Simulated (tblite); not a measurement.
**Run report: CHAl2Cl6F, geometry relaxation (part 1 of 4)**

- system: CHAl2Cl6F
- method: GFN2-xTB geometry optimisation, gas phase (tblite 0.8.0)

It belongs to a series of runs on one base structure; here: H on Al replaced by CCl3.

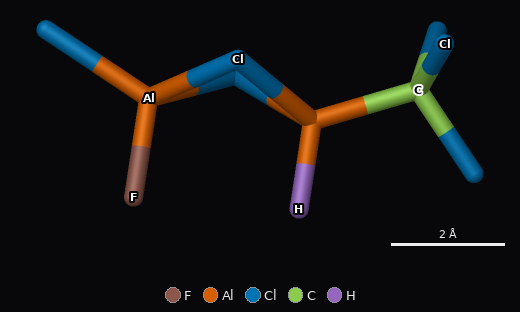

Figure 1. The structure as given in the input (stick view, seen at a tilt). Sticks mark near contacts.

**Input**
```
{"job": {"kind": "relax", "xc": "GFN2-xTB", "basis": "xTB"}, "charge": 0, "multiplicity": 1}
F      2.643700     1.752400    -0.420700
Al     2.467700     0.263300     0.575000
Cl     4.305200    -0.429600     1.533600
Cl     0.703700     0.550200     1.900200
Al    -0.406200     0.189400     0.019800
C     -2.225500    -0.497900     0.166000
Cl    -3.218100     0.343800    -1.059200
Cl    -2.322800    -2.232400    -0.099600
Cl    -2.904600    -0.106300     1.748300
Cl     1.201300    -1.290400    -0.386900
H     -0.239100     1.460200    -0.922500
```

The first line tells a small driver script what to run in tblite; the rest is the geometry in Å.

Run on 1 CPU thread, shared host.

Run as:
```bash
OMP_NUM_THREADS=1 python <driver script> task.json out
```

**What the program printed**
```
step      E/eV     max force
  0   -1010.40622    2.393
  1   -1010.65645    1.876
  2   -1010.87329    1.838
  3   -1010.93753    0.493
  4   -1010.95191    0.472
  5   -1010.99163    0.595
  6   -1011.01768    0.567
  7   -1011.04146    0.322
  8   -1011.05140    0.294
  9   -1011.06624    0.431
 10   -1011.07964    0.377
 11   -1011.09854    0.382
 12   -1011.12181    0.523
 13   -1011.14903    0.590
 14   -1011.18124    0.602
 15   -1011.22370    0.641
 16   -1011.26852    0.633
 17   -1011.31937    0.675
 18   -1011.35422    0.537
 19   -1011.37459    0.379
 20   -1011.38879    0.374
 21   -1011.40254    0.393
 22   -1011.41526    0.342
 23   -1011.43072    0.234
 24   -1011.43740    0.240
 25   -1011.44507    0.214
 26   -1011.45044    0.242
 27   -1011.45568    0.239
 28   -1011.45980    0.210
 29   -1011.46283    0.150
 30   -1011.46476    0.112
 31   -1011.46655    0.130
 32   -1011.46849    0.141
 33   -1011.47049    0.124
 34   -1011.47251    0.152
 35   -1011.47513    0.230
 36   -1011.47941    0.345
 37   -1011.48611    0.421
 38   -1011.49394    0.362
 39   -1011.49947    0.196
 40   -1011.50333    0.189
 41   -1011.50750    0.214
 42   -1011.51151    0.280
 43   -1011.51636    0.273
 44   -1011.52276    0.204
 45   -1011.53155    0.297
 46   -1011.54257    0.326
 47   -1011.55436    0.315
 48   -1011.56515    0.366
 49   -1011.54761    0.594
 50   -1011.58386    0.300
 51   -1011.59470    0.281
 52   -1011.63588    0.370
 53   -1011.64751    0.410
 54   -1011.66123    0.338
 55   -1011.68074    0.360
 56   -1011.69030    0.323
 57   -1011.70517    0.382
 58   -1011.72048    0.326
 59   -1011.73919    0.402
 60   -1011.75795    0.480
 61   -1011.77578    0.370
 62   -1011.78628    0.290
 63   -1011.79365    0.298
 64   -1011.79838    0.205
 65   -1011.80181    0.123
 66   -1011.80492    0.183
 67   -1011.80967    0.187
 68   -1011.81433    0.179
 69   -1011.81887    0.141
 70   -1011.82249    0.124
 71   -1011.82528    0.085
 72   -1011.82722    0.107
 73   -1011.82860    0.112
 74   -1011.82994    0.091
 75   -1011.83114    0.092
 76   -1011.83203    0.075
 77   -1011.83269    0.055
 78   -1011.83333    0.056
 79   -1011.83403    0.066
 80   -1011.83478    0.072
 81   -1011.83552    0.070
 82   -1011.83630    0.076
 83   -1011.83711    0.082
 84   -1011.83787    0.081
 85   -1011.83858    0.079
 86   -1011.83940    0.083
 87   -1011.84041    0.095
 88   -1011.84153    0.103
 89   -1011.84266    0.120
 90   -1011.84404    0.136
 91   -1011.84590    0.144
 92   -1011.84820    0.133
 93   -1011.85062    0.123
 94   -1011.85273    0.113
 95   -1011.85332    0.191
 96   -1011.85556    0.121
 97   -1011.85642    0.060
 98   -1011.85712    0.057
 99   -1011.85734    0.054
100   -1011.85759    0.048
101   -1011.85798    0.035
102   -1011.85824    0.030
103   -1011.85856    0.037
104   -1011.85875    0.022
105   -1011.85885    0.018
106   -1011.85890    0.016
107   -1011.85894    0.017
108   -1011.85898    0.019
109   -1011.85903    0.015
110   -1011.85906    0.018
111   -1011.85910    0.019
112   -1011.85914    0.018
113   -1011.85921    0.023
114   -1011.85928    0.019
115   -1011.85935    0.018
116   -1011.85938    0.014
117   -1011.85941    0.014
118   -1011.85945    0.016
119   -1011.85949    0.017
120   -1011.85953    0.018
121   -1011.85956    0.013
122   -1011.85958    0.010
123   -1011.85959    0.011
124   -1011.85961    0.013
125   -1011.85964    0.015
126   -1011.85968    0.016
127   -1011.85971    0.011
128   -1011.85973    0.005
```

**Trajectory as extended XYZ (Å, eV, eV/Å), 71 of the 129 frames kept, from step=0 to step=128**
```
11
Properties=species:S:1:pos:R:3:forces:R:3 step=0 energy=-1010.40622
F     2.6437    1.7524   -0.4207   -0.3360  -2.0110   1.2530
Al    2.4677    0.2633    0.5750    1.9610   1.1030  -0.1560
Cl    4.3052   -0.4296    1.5336   -1.8890   0.5880  -0.9330
Cl    0.7037    0.5502    1.9002   -0.1580   0.4240  -0.0270
Al   -0.4062    0.1894    0.0198    1.3560   0.7380  -0.1250
C    -2.2255   -0.4979    0.1660   -0.7280  -0.0540  -0.1230
Cl   -3.2181    0.3438   -1.0592    0.1590   0.0160  -0.0910
Cl   -2.3228   -2.2324   -0.0996   -0.1040  -0.5480  -0.0870
Cl   -2.9046   -0.1063    1.7483   -0.1410   0.0750   0.4710
Cl    1.2013   -1.2904   -0.3869    0.0040   0.1740  -0.4860
H    -0.2391    1.4602   -0.9225   -0.1230  -0.5060   0.3030
11
Properties=species:S:1:pos:R:3:forces:R:3 step=2 energy=-1010.87329
F     2.6235    1.6286   -0.3443   -0.0530   1.1570  -0.9090
Al    2.5824    0.3222    0.5711   -1.1250  -1.2680   0.7100
Cl    4.1837   -0.3917    1.4734    0.5200  -0.3650   0.3590
Cl    0.6978    0.5807    1.8961    0.1660   0.3750  -0.0990
Al   -0.3346    0.2265    0.0161   -0.0820  -0.3080   0.2460
C    -2.2515   -0.4978    0.1598    0.4930  -0.0060   0.1250
Cl   -3.2089    0.3445   -1.0655    0.0760  -0.0500   0.0020
Cl   -2.3321   -2.2655   -0.1045   -0.1750   0.0450   0.0250
Cl   -2.9148   -0.1029    1.7767   -0.0580  -0.0780  -0.0450
Cl    1.2058   -1.2731   -0.4193    0.2270   0.3880  -0.2940
H    -0.2458    1.4312   -0.9057    0.0110   0.1100  -0.1200
11
Properties=species:S:1:pos:R:3:forces:R:3 step=4 energy=-1010.95191
F     2.6245    1.6557   -0.3639   -0.1030  -0.2230   0.0640
Al    2.5522    0.2988    0.5808   -0.2610  -0.1230   0.1010
Cl    4.2037   -0.4014    1.4850   -0.1560  -0.0680  -0.0170
Cl    0.7014    0.5846    1.8950    0.0970   0.3580  -0.0570
Al   -0.3433    0.2179    0.0205    0.0950  -0.0430   0.1020
C    -2.2409   -0.4983    0.1628    0.2030  -0.0350   0.0750
Cl   -3.2079    0.3433   -1.0645    0.1350  -0.0490   0.0180
Cl   -2.3343   -2.2610   -0.1035   -0.1390  -0.0270   0.0140
Cl   -2.9146   -0.1047    1.7727   -0.0400  -0.0520   0.0150
Cl    1.2096   -1.2679   -0.4215    0.1790   0.3060  -0.3110
H    -0.2450    1.4357   -0.9093   -0.0100  -0.0450  -0.0050
11
Properties=species:S:1:pos:R:3:forces:R:3 step=5 energy=-1010.99163
F     2.6137    1.6291   -0.3541   -0.0720   0.0760  -0.1280
Al    2.5440    0.2894    0.5932   -0.5860  -0.0990  -0.0310
Cl    4.1766   -0.4024    1.4765    0.3340  -0.2820   0.2670
Cl    0.7086    0.6174    1.8894    0.0660   0.2900   0.0240
Al   -0.3256    0.2181    0.0292   -0.1000  -0.0190   0.0140
C    -2.2266   -0.5006    0.1680    0.0370  -0.1220   0.0990
Cl   -3.1967    0.3397   -1.0644    0.2230  -0.0610   0.0870
Cl   -2.3469   -2.2679   -0.1032   -0.0810   0.0880   0.0420
Cl   -2.9196   -0.1084    1.7780    0.0430  -0.0640  -0.0940
Cl    1.2246   -1.2406   -0.4507    0.1350   0.1950  -0.2600
H    -0.2467    1.4289   -0.9080    0.0010  -0.0020  -0.0200
11
Properties=species:S:1:pos:R:3:forces:R:3 step=7 energy=-1011.04146
F     2.5933    1.5961   -0.3491   -0.0330   0.1260  -0.1230
Al    2.4979    0.2656    0.6130    0.0800   0.0410  -0.0230
Cl    4.1540   -0.4212    1.4794    0.1420  -0.2120   0.1970
Cl    0.7232    0.6861    1.8830   -0.1040   0.1450   0.1190
Al   -0.3087    0.2164    0.0432   -0.2460   0.1030  -0.1310
C    -2.2013   -0.5126    0.1828   -0.1900  -0.2040   0.0890
Cl   -3.1644    0.3305   -1.0586    0.3050   0.0060   0.0860
Cl   -2.3712   -2.2724   -0.0996    0.0080   0.0370   0.0570
Cl   -2.9240   -0.1183    1.7797    0.1090  -0.0330  -0.0690
Cl    1.2556   -1.1869   -0.5121   -0.0600  -0.0370  -0.1880
H    -0.2491    1.4193   -0.9078   -0.0110   0.0270  -0.0130
11
Properties=species:S:1:pos:R:3:forces:R:3 step=9 energy=-1011.06624
F     2.5809    1.5876   -0.3545   -0.0120  -0.0030   0.0000
Al    2.4833    0.2569    0.6216    0.4140   0.1190  -0.0120
Cl    4.1502   -0.4451    1.4941   -0.1630  -0.0810   0.0470
Cl    0.7226    0.7304    1.8869   -0.1490  -0.0010  -0.0460
Al   -0.3183    0.2221    0.0415   -0.0850   0.0900  -0.0660
C    -2.1987   -0.5327    0.1968    0.0400  -0.1130   0.0560
Cl   -3.1263    0.3274   -1.0506    0.2210   0.1100  -0.0460
Cl   -2.3834   -2.2742   -0.0939   -0.0370  -0.2230   0.0270
Cl   -2.9192   -0.1254    1.7771    0.0040   0.0130   0.1360
Cl    1.2658   -1.1618   -0.5557   -0.1780   0.0020  -0.0440
H    -0.2514    1.4175   -0.9094   -0.0550   0.0880  -0.0520
11
Properties=species:S:1:pos:R:3:forces:R:3 step=11 energy=-1011.09854
F     2.5633    1.5781   -0.3635    0.0570   0.0040   0.0410
Al    2.4949    0.2568    0.6298    0.1560   0.0690  -0.0540
Cl    4.1358   -0.4880    1.5220   -0.2330  -0.0270   0.0040
Cl    0.7085    0.7898    1.8878   -0.0550  -0.1990  -0.3210
Al   -0.3392    0.2394    0.0321    0.1540   0.0460   0.0300
C    -2.1941   -0.5717    0.2212    0.3180  -0.0230   0.0380
Cl   -3.0522    0.3326   -1.0427    0.1740   0.1210  -0.0890
Cl   -2.4035   -2.2959   -0.0832   -0.1500  -0.3490   0.0090
Cl   -2.9115   -0.1342    1.7849   -0.1110   0.0170   0.2320
Cl    1.2634   -1.1276   -0.6181   -0.1990   0.1580   0.2230
H    -0.2599    1.4233   -0.9163   -0.1120   0.1840  -0.1130
11
Properties=species:S:1:pos:R:3:forces:R:3 step=13 energy=-1011.14903
F     2.5429    1.5705   -0.3771    0.1910   0.1090   0.0320
Al    2.5292    0.2663    0.6339   -0.4020  -0.0530  -0.1310
Cl    4.0996   -0.5600    1.5701   -0.1930   0.0070  -0.0030
Cl    0.6793    0.8598    1.8641    0.1450  -0.3480  -0.4540
Al   -0.3643    0.2743    0.0145    0.2090   0.0690  -0.0140
C    -2.1688   -0.6386    0.2631    0.3000  -0.0370   0.0570
Cl   -2.9170    0.3499   -1.0342    0.2430  -0.1390   0.1500
Cl   -2.4456   -2.3552   -0.0645   -0.2340   0.0100   0.0520
Cl   -2.9058   -0.1470    1.8127   -0.0850  -0.0900  -0.0430
Cl    1.2387   -1.0671   -0.6918   -0.0630   0.2280   0.4620
H    -0.2828    1.4499   -0.9369   -0.1090   0.2430  -0.1090
11
Properties=species:S:1:pos:R:3:forces:R:3 step=15 energy=-1011.22370
F     2.5512    1.5864   -0.3872    0.2770   0.1370   0.0160
Al    2.5541    0.2816    0.6184   -0.6140  -0.1560  -0.0980
Cl    4.0531   -0.6135    1.6089   -0.1960   0.0630  -0.0580
Cl    0.6579    0.8596    1.8041    0.3080  -0.1590  -0.0850
Al   -0.3757    0.3130   -0.0089   -0.1740   0.2110  -0.2680
C    -2.1267   -0.6957    0.2993   -0.0380  -0.1300   0.1320
Cl   -2.7897    0.3595   -1.0190    0.2330  -0.4300   0.3620
Cl   -2.4936   -2.4111   -0.0450   -0.1410   0.5110   0.1100
Cl   -2.9077   -0.1614    1.8375    0.0800  -0.2140  -0.3910
Cl    1.1949   -1.0168   -0.6888    0.2420   0.0160   0.2570
H    -0.3124    1.5010   -0.9656    0.0210   0.1520   0.0240
11
Properties=species:S:1:pos:R:3:forces:R:3 step=16 energy=-1011.26852
F     2.5652    1.5967   -0.3882    0.2820   0.0800   0.0420
Al    2.5439    0.2822    0.6088   -0.4500  -0.1050  -0.0770
Cl    4.0259   -0.6267    1.6177   -0.2110   0.0860  -0.0900
Cl    0.6607    0.8451    1.7709    0.2860   0.0160   0.2280
Al   -0.3774    0.3311   -0.0218   -0.4160   0.2720  -0.3920
C    -2.1037   -0.7159    0.3146   -0.1800  -0.1710   0.1660
Cl   -2.7408    0.3516   -1.0052    0.1970  -0.4240   0.3130
Cl   -2.5175   -2.4211   -0.0356   -0.0640   0.5340   0.1060
Cl   -2.9099   -0.1720    1.8388    0.1310  -0.2040  -0.3780
Cl    1.1831   -0.9957   -0.6687    0.3330  -0.1940   0.0090
H    -0.3242    1.5275   -0.9774    0.0910   0.1100   0.0730
11
Properties=species:S:1:pos:R:3:forces:R:3 step=18 energy=-1011.35422
F     2.5956    1.6057   -0.3866    0.2550  -0.0810   0.1400
Al    2.4934    0.2711    0.5964    0.1850   0.1280  -0.0420
Cl    3.9601   -0.6551    1.6317   -0.2840   0.1470  -0.1670
Cl    0.6807    0.8535    1.7294   -0.0870   0.1590   0.4170
Al   -0.4018    0.3751   -0.0601   -0.2970   0.1110  -0.2140
C    -2.0636   -0.7673    0.3574   -0.0440  -0.1020   0.1540
Cl   -2.6309    0.3153   -0.9659   -0.0220  -0.1670  -0.0640
Cl   -2.5707   -2.4170   -0.0126   -0.0090   0.0450   0.0100
Cl   -2.9078   -0.2035    1.8258    0.0360  -0.0200   0.0550
Cl    1.1894   -0.9526   -0.6666    0.0610  -0.4260  -0.3210
H    -0.3391    1.5774   -0.9950    0.2070   0.2070   0.0330
11
Properties=species:S:1:pos:R:3:forces:R:3 step=20 energy=-1011.38879
F     2.6220    1.6078   -0.3790    0.1910   0.0290   0.0260
Al    2.4832    0.2749    0.5890   -0.0500   0.0800  -0.0490
Cl    3.9358   -0.6482    1.6231   -0.0750   0.0130  -0.0260
Cl    0.6826    0.8583    1.7489   -0.2220   0.0320   0.0140
Al   -0.4247    0.3895   -0.0819    0.1790  -0.0600   0.0640
C    -2.0632   -0.7808    0.3735    0.2120   0.0180   0.0790
Cl   -2.6191    0.2919   -0.9595   -0.0570   0.0610  -0.2460
Cl   -2.5790   -2.4039   -0.0077   -0.0780  -0.3650  -0.0290
Cl   -2.9038   -0.2116    1.8207   -0.1000   0.0900   0.3190
Cl    1.1973   -0.9759   -0.6788   -0.1590  -0.1050  -0.1520
H    -0.3257    1.6007   -0.9945    0.1600   0.2080  -0.0010
11
Properties=species:S:1:pos:R:3:forces:R:3 step=22 energy=-1011.41526
F     2.6514    1.6135   -0.3755    0.1660   0.1300  -0.0660
Al    2.4794    0.2838    0.5791   -0.3170  -0.0240  -0.0440
Cl    3.8978   -0.6602    1.6272    0.0490  -0.0660   0.0550
Cl    0.6669    0.8698    1.7467   -0.1690  -0.0220  -0.1450
Al   -0.4339    0.4093   -0.1010    0.3250  -0.0590   0.0900
C    -2.0431   -0.8087    0.4008   -0.0320  -0.0010   0.0020
Cl   -2.5749    0.2776   -0.9609   -0.0970  -0.0670  -0.0930
Cl   -2.6028   -2.4261    0.0015    0.0380  -0.0850   0.0630
Cl   -2.9046   -0.2187    1.8381    0.0150   0.0120   0.0870
Cl    1.1844   -0.9793   -0.7007   -0.1500   0.0830  -0.0340
H    -0.3154    1.6417   -1.0015    0.1720   0.0980   0.0840
11
Properties=species:S:1:pos:R:3:forces:R:3 step=24 energy=-1011.43740
F     2.6967    1.6252   -0.3710    0.0650  -0.0010  -0.0040
Al    2.4489    0.2895    0.5661   -0.0980   0.0230  -0.0330
Cl    3.8639   -0.6608    1.6228   -0.0180  -0.0430   0.0150
Cl    0.6466    0.8687    1.7397   -0.1070   0.0140  -0.0840
Al   -0.4185    0.4191   -0.1121    0.0110  -0.0170  -0.0410
C    -2.0286   -0.8236    0.4204   -0.2040   0.0100  -0.0810
Cl   -2.5611    0.2547   -0.9695    0.0650  -0.0730   0.0760
Cl   -2.6162   -2.4422    0.0125    0.1500   0.1100   0.1520
Cl   -2.9054   -0.2237    1.8556    0.1190  -0.0470  -0.1180
Cl    1.1679   -0.9875   -0.7131   -0.0990   0.1190  -0.0540
H    -0.2887    1.6834   -0.9976    0.1160  -0.0950   0.1730
11
Properties=species:S:1:pos:R:3:forces:R:3 step=26 energy=-1011.45044
F     2.7246    1.6247   -0.3678    0.0060  -0.0640   0.0370
Al    2.4194    0.2913    0.5607    0.1390   0.0230   0.0200
Cl    3.8366   -0.6696    1.6223   -0.1550   0.0230  -0.0650
Cl    0.6251    0.8877    1.7321   -0.0290  -0.0210  -0.0310
Al   -0.4086    0.4224   -0.1192   -0.2280  -0.0650  -0.0470
C    -2.0293   -0.8351    0.4301    0.0720   0.0880  -0.0910
Cl   -2.5407    0.2351   -0.9706    0.0360   0.0160   0.0220
Cl   -2.6175   -2.4487    0.0315    0.1030  -0.0090   0.1120
Cl   -2.8975   -0.2307    1.8606    0.0400   0.0160  -0.0590
Cl    1.1552   -0.9748   -0.7443   -0.0430   0.0840  -0.0240
H    -0.2619    1.7002   -0.9815    0.0600  -0.0890   0.1260
```

Run time: the GFN2-xTB geometry optimisation behind this (11 atoms in its input) took 4.1 s on one thread of Arm Neoverse N1, with a peak memory of 0.18 GiB. The machine was shared with other jobs, which can slow a run.
